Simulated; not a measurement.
# The potential across Ti₂CCl₂ MXene under Ti₂CO₂ MXene

Ti₂CCl₂ MXene under Ti₂CO₂ MXene between vacuum on both sides (PBE-D3(BJ), 18 × 18 k-points in the plane). The curve is the electrostatic potential energy of an electron, averaged over planes parallel to the surface; zero is the Fermi level.

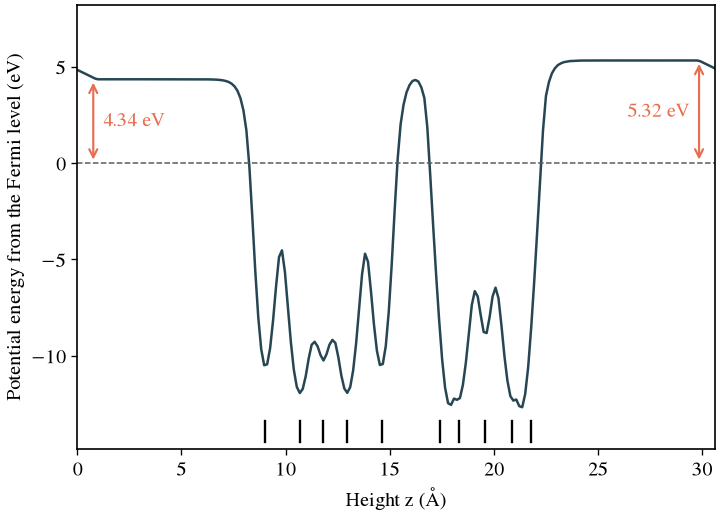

Away from the layers the potential is flat, and its height above the Fermi level is the work function: 5.32 eV on the upper face and 4.34 eV on the lower one. The difference of 0.98 eV is the step that the slab's dipole makes between its two sides. The kink at the cell's edge is the counter-step of the dipole correction. The ticks at the foot mark the ten atomic layers, 12.8 Å from the first to the last. Near the atoms the curve depends on how their cores are smoothed; only its flat parts count here. Both sheets share one cell in the plane, so at least one of them is strained.

Unless a measurement is named, the values are calculated.

Run time: 39 s on 4 threads of Intel Xeon Platinum 8375C at 2.90GHz (Ice Lake), shared host (SCF, bands and DOS, PBE-D3(BJ), Ti2CClO, 10 atoms, k-mesh 18×18×1, cutoff 420 eV).
